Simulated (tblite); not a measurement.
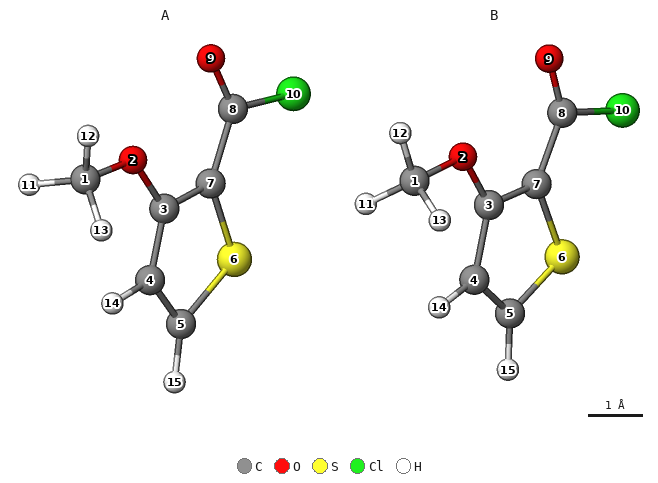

Two geometries of C₆H₅ClO₂S, drawn at one scale. One is the start of a relaxation, the other its converged end. A ball-and-stick model, seen from a free direction.

These are results of GFN2-xTB geometry optimisation, gas phase (tblite), not measurements. 

> Which one is relaxed?

Structure B is the relaxed one. The atom that moves furthest after the best rigid fit is H11 (0.38 Å). By element the largest moves are H 0.38 Å, Cl 0.31 Å, C 0.20 Å, O 0.19 Å, S 0.07 Å. Among the contacts that change: S6–Cl10 3.331 → 3.013 Å, C5–S6 1.814 → 1.705 Å, O2–C3 1.428 → 1.334 Å, C8–O9 1.252 → 1.189 Å. Among the angles between lasting bonds that change: C4–C5–S6 100.5° → 113.5°, S6–C5–H15 132.2° → 119.7°, C3–C7–S6 103.3° → 111.4°. Groups turn about C1–O2 by about 20°. The energy falls by 1.146 eV in 63 geometry steps.
